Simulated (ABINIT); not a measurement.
# Run report: NaBeH$_{2}$, optical-spectrum calculation (part 1 of 2)

The run: optical-spectrum calculation of NaBeH$_{2}$ (4 atoms in the cell). Method and program: Kohn-Sham DFT of a periodic cell, PBE, PseudoDojo NC SR PBE v0.4 stringent, no spin polarisation (ABINIT 10.8.3).

The structure was built on a prototype by a generator; it need not be a known phase.

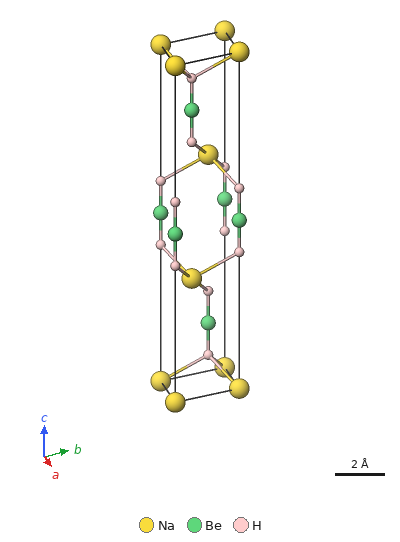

**Figure 1.** The structure as given in the input (ball-and-stick view of the cell 3 times as large as that of the calculation, set on its symmetry axes, seen slightly off an axis). An atom can appear more than once, as a periodic image. Near neighbours in the periodic cell (some may lie outside the picture): Na has 6 H at 2.24 Å; Be has 2 H at 1.36 Å; H has 1 Be at 1.36 Å and 3 Na at 2.24 Å.

Key numbers

```json
{"quantity": "outcome", "value": "converged"}
{"quantity": "space group (tolerance 0.01 Å)", "value": "R-3m (166)"}
{"quantity": "electrons treated", "value": "15"}
{"quantity": "free energy", "value": "−1659.5678 eV"}
{"quantity": "Fermi energy", "value": "1.630 eV"}
{"quantity": "gap on the k-point mesh", "value": "none (metallic)"}
{"quantity": "pressure", "value": "0.07 GPa"}
{"quantity": "largest force (length of the vector)", "value": "0.012 eV/Å"}
{"quantity": "hardware", "value": "1 thread of Arm Neoverse V1, 112 GiB of memory available, shared host"}
{"quantity": "wall time", "value": "20 min"}
{"quantity": "peak memory", "value": "2 GiB"}
```

Points of doubt noted for this run: no intraband term.

Input
```
# Datasets
ndtset 3

# Pseudopotentials
pp_dirpath "./"
pseudos "Na.upf, Be.upf, H.upf"

# Structure
acell 3*1.0
rprim
     3.2601366129     1.8822428092     9.0610100004
    -3.2601366129     1.8822428092     9.0610100004
     0.0000000000    -3.7644667211     9.0610100004
ntypat 3
znucl 11 4 1
natom 4
typat 1 2 3 3
xred
            0.0            0.0            0.0
            1/2            1/2            1/2
   0.5948400000   0.5948400000   0.5948400000
   0.4051600000   0.4051600000   0.4051600000

# Plane-wave basis
ecut 1442.203471 eV

# k points
ngkpt 10 10 10
nshiftk 1
shiftk 0.0 0.0 0.0
istwfk *1

# Exchange and correlation
ixc 11

# Bands and occupations
occopt 3
tsmear 0.00183747

# SCF cycle
nstep 80

# Output
iomode 3
prteig 0
prtebands 0

# Dataset 1: ground state
nband1 12
tolvrs1 1.0e-12
prtden1 1
prtwf1 0
kptopt1 1

# Dataset 2: empty bands at fixed density
iscf2 -3
getden2 1
nband2 20
nbdbuf2 4
tolwfr2 1.0e-12
nstep2 120
prtden2 0
kptopt2 1

# Dataset 3: wave functions and velocity matrix elements in the full zone
optdriver3 8
wfk_task3 "wfk_optics_fullbz"
getwfk3 2
nband3 16
kptopt3 1
prtevk3 1
inclvkb3 2
```

File optic.abi
```
&FILES
 ddkfile_1 = 'runo_DS3_1_EVK.nc',
 ddkfile_2 = 'runo_DS3_2_EVK.nc',
 ddkfile_3 = 'runo_DS3_3_EVK.nc',
 wfkfile = 'runo_DS3_WFK.nc'
/
&PARAMETERS
 broadening = 0.003675,
 domega = 0.002,
 maxomega = 0.8,
 scissor = 0.000000,
 tolerance = 0.002
/
&COMPUTATIONS
 num_lin_comp = 2,
 lin_comp = 11,33,
 num_nonlin_comp = 0
/
```

Run as:
```bash
abinit run.abi > log 2>&1
optic optic.abi > optic.log 2>&1
```

What the program printed
```
.Version 10.8.3 of ABINIT
 DATASET    1 : space group R-3 m (#166); Bravais hR (rhombohedral)
================================================================================
 Values of the parameters that define the memory need for DATASET  1.
     intxc =       0    ionmov =       0      iscf =       7    lmnmax =       4
     lnmax =       4     mgfft =      72  mpssoang =       2    mqgrid =    3001
     natom =       4  nloc_mem =       1    nspden =       1   nspinor =       1
    nsppol =       1      nsym =      12    n1xccc =       0    ntypat =       3
    occopt =       3   xclevel =       2
       mpw =        6198          nfft =      373248          nkpt =         116
================================================================================
================================================================================

 DATASET    2 : space group R-3 m (#166); Bravais hR (rhombohedral)
================================================================================
 Values of the parameters that define the memory need for DATASET  2.
     intxc =       0    ionmov =       0      iscf =      -3    lmnmax =       4
     lnmax =       4     mgfft =      72  mpssoang =       2    mqgrid =    3001
     natom =       4  nloc_mem =       1    nspden =       1   nspinor =       1
    nsppol =       1      nsym =      12    n1xccc =       0    ntypat =       3
    occopt =       3   xclevel =       2
       mpw =        6198          nfft =      373248          nkpt =         116
================================================================================
================================================================================

 DATASET    3 : space group R-3 m (#166); Bravais hR (rhombohedral)
================================================================================
 Values of the parameters that define the memory need for DATASET  3.
     intxc =       0    ionmov =       0      iscf =       7    lmnmax =       4
     lnmax =       4     mgfft =      72  mpssoang =       2    mqgrid =    3001
     natom =       4  nloc_mem =       1    nspden =       1   nspinor =       1
    nsppol =       1      nsym =      12    n1xccc =       0    ntypat =       3
    occopt =       3   xclevel =       2
       mpw =        6198          nfft =      373248          nkpt =         116
================================================================================
================================================================================

--------------------------------------------------------------------------------
------------- Echo of variables that govern the present computation ------------
--------------------------------------------------------------------------------
 -outvars: echo values of preprocessed input variables --------
            acell      9.8118903009E+00  9.8118903009E+00  9.8118903009E+00 Bohr
              amu      2.29897680E+01  9.01218200E+00  1.00794000E+00
             ecut      5.30000000E+01 Hartree
           getden1          0
           getden2          1
           getden3          0
           getwfk1          0
           getwfk2          0
           getwfk3          2
             iscf1          7
             iscf2         -3
             iscf3          7
                       outvar_i_n : Printing only first  50 k-points.
              ixc          11
           jdtset        1    2    3
                       outvar_i_n : Printing only first  50 k-points.
         kptrlatt       10    0    0      0   10    0      0    0   10
          kptrlen      6.52026588E+01
            natom           4
            nband1         12
            nband2         20
            nband3         16
           nbdbuf1          0
           nbdbuf2          4
           nbdbuf3          0
           ndtset           3
            ngfft          72      72      72
             nkpt         116
            nstep1         80
            nstep2        120
            nstep3         80
             nsym          12
           ntypat           3
                       prtocc : prtvol=0, do not print more k-points.
                       prtocc : prtvol=0, do not print more k-points.
                       prtocc : prtvol=0, do not print more k-points.
           occopt           3
        optdriver1          0
        optdriver2          0
        optdriver3          8
           prtden1          1
           prtden2          0
           prtden3          1
        prtebands           0
           prteig           0
           prtevk1          0
           prtevk2          0
           prtevk3          1
            prtwf1          0
            prtwf2          1
            prtwf3          1
            rprim      3.3226367973E-01  1.9183273470E-01  9.2347227843E-01
                      -3.3226330541E-01  1.9183338303E-01  9.2347227843E-01
                      -3.7431840833E-07 -3.8366419177E-01  9.2347267851E-01
          spgroup         166
           tolvrs1     1.00000000E-12
           tolvrs2     0.00000000E+00
           tolvrs3     0.00000000E+00
           tolwfr1     0.00000000E+00
           tolwfr2     1.00000000E-12
           tolwfr3     0.00000000E+00
           tsmear      1.83747000E-03 Hartree
            typat      1  2  3  3
         wfk_task1          0
         wfk_task2          0
         wfk_task3          7
                       outvars : Printing only first  50 k-points.
           xangst      0.0000000000E+00  0.0000000000E+00  0.0000000000E+00
                      -2.3260699357E-17  5.0000102505E-06  7.1923199951E+00
                       1.4013744423E-16  5.9484121947E-06  8.5565592518E+00
                       7.8908799487E-17  4.0516083061E-06  5.8280807384E+00
            xcart      0.0000000000E+00  0.0000000000E+00  0.0000000000E+00
                      -4.3956351281E-17  9.4486500002E-06  1.3591515001E+01
                       2.6482138959E-16  1.1240869932E-05  1.6169553566E+01
                       1.4911601995E-16  7.6564300680E-06  1.1013476435E+01
             xred      0.0000000000E+00  0.0000000000E+00  0.0000000000E+00
                       5.0000000000E-01  5.0000000000E-01  5.0000000000E-01
                       5.9484000000E-01  5.9484000000E-01  5.9484000000E-01
                       4.0516000000E-01  4.0516000000E-01  4.0516000000E-01
            znucl       11.00000    4.00000    1.00000

================================================================================

 chkinp: Checking input parameters for consistency, jdtset=   1.

 chkinp: Checking input parameters for consistency, jdtset=   2.

 chkinp: Checking input parameters for consistency, jdtset=   3.

================================================================================
== DATASET  1 ==================================================================

--- !DatasetInfo
iteration_state: {dtset: 1, }
dimensions: {natom: 4, nkpt: 116, mband: 12, nsppol: 1, nspinor: 1, nspden: 1, mpw: 6198, }
cutoff_energies: {ecut:  53.0, pawecutdg:  -1.0, }
electrons: {nelect:   1.50000000E+01, charge:   0.00000000E+00, occopt:   3.00000000E+00, tsmear:   1.83747000E-03, }
meta: {optdriver: 0, ionmov: 0, optcell: 0, iscf: 7, paral_kgb: 0, }
...

 Exchange-correlation functional for the present dataset will be:
  GGA: Perdew-Burke-Ernzerhof functional - ixc=11
  J.P.Perdew, K.Burke, M.Ernzerhof, PRL 77, 3865 (1996)

 Real(R)+Recip(G) space primitive vectors, cartesian coordinates (Bohr,Bohr^-1):
 R(1)=  3.2601348  1.8822417  9.0610087  G(1)=  0.1533681  0.0885469  0.0367876
 R(2)= -3.2601311  1.8822481  9.0610087  G(2)= -0.1533679  0.0885472  0.0367876
 R(3)= -0.0000037 -3.7644710  9.0610126  G(3)= -0.0000002 -0.1770941  0.0367878
 Unit cell volume ucvol=  3.3360907E+02 bohr^3
 Angles (23,13,12)=  3.88124360E+01  3.88124360E+01  3.88124360E+01 degrees

 getcut: wavevector=  0.0000  0.0000  0.0000  ngfft=  72  72  72
         ecut(hartree)=     53.000   => boxcut(ratio)=   2.23912

 getcut : COMMENT -
  Note that boxcut > 2.2 ; recall that boxcut=Gcut(box)/Gcut(sphere) = 2
  is sufficient for exact treatment of convolution.
  Such a large boxcut is a waste : you could raise ecut
  e.g. ecut=   66.431262 Hartrees makes boxcut=2

--- Pseudopotential description ------------------------------------------------
- pspini: atom type   1  psp file is ./Na.upf
  11.00000   9.00000  171031                  znucl, zion, pspdat
12 -101130 1 -1 1992                          pspcod,pspxc,lmax,lloc,mmax
     nproj     2     2

- pspini: atom type   2  psp file is ./Be.upf
   4.00000   4.00000  171031                  znucl, zion, pspdat
12 -101130 1 -1 1358                          pspcod,pspxc,lmax,lloc,mmax
     nproj     2     2

- pspini: atom type   3  psp file is ./H.upf
   1.00000   1.00000  171031                  znucl, zion, pspdat
12 -101130 1 -1 1166                          pspcod,pspxc,lmax,lloc,mmax
     nproj     2     1

   1.95028924E+02                                ecore*ucvol(ha*bohr**3)
--------------------------------------------------------------------------------

================================================================================

--- !BeginCycle
iteration_state: {dtset: 1, }
solver: {iscf: 7, nstep: 80, nline: 4, wfoptalg: 0, }
tolerances: {tolvrs: 1.00E-12, }
...

     iter   Etot(hartree)      deltaE(h)  residm     vres2
 ETOT  1  -60.905119862284    -6.091E+01 3.785E-01 6.785E+02
 ETOT  2  -60.987121023225    -8.200E-02 8.533E-03 2.749E+01
 ETOT  3  -60.987865635157    -7.446E-04 2.712E-04 2.564E+00
 ETOT  4  -60.987983028000    -1.174E-04 2.233E-04 2.801E-01
 ETOT  5  -60.987991183212    -8.155E-06 2.292E-04 1.643E-02
 ETOT  6  -60.987991498202    -3.150E-07 2.502E-04 1.367E-03
 ETOT  7  -60.987991510761    -1.256E-08 2.215E-04 5.716E-05
 ETOT  8  -60.987991511278    -5.170E-10 1.603E-04 4.191E-07
 ETOT  9  -60.987991511280    -1.975E-12 8.459E-05 7.477E-09
 ETOT 10  -60.987991511281    -1.307E-12 5.082E-05 1.380E-10
 ETOT 11  -60.987991511284    -2.970E-12 2.245E-05 7.148E-12
 ETOT 12  -60.987991511281     3.347E-12 1.262E-05 1.643E-13

 At SCF step   12       vres2   =  1.64E-13 < tolvrs=  1.00E-12 =>converged.

 Cartesian components of stress tensor (hartree/bohr^3)
  sigma(1 1)= -7.55728073E-07  sigma(3 2)= -3.27082434E-12
  sigma(2 2)= -7.55728073E-07  sigma(3 1)=  0.00000000E+00
  sigma(3 3)= -5.46068160E-06  sigma(2 1)=  0.00000000E+00
```
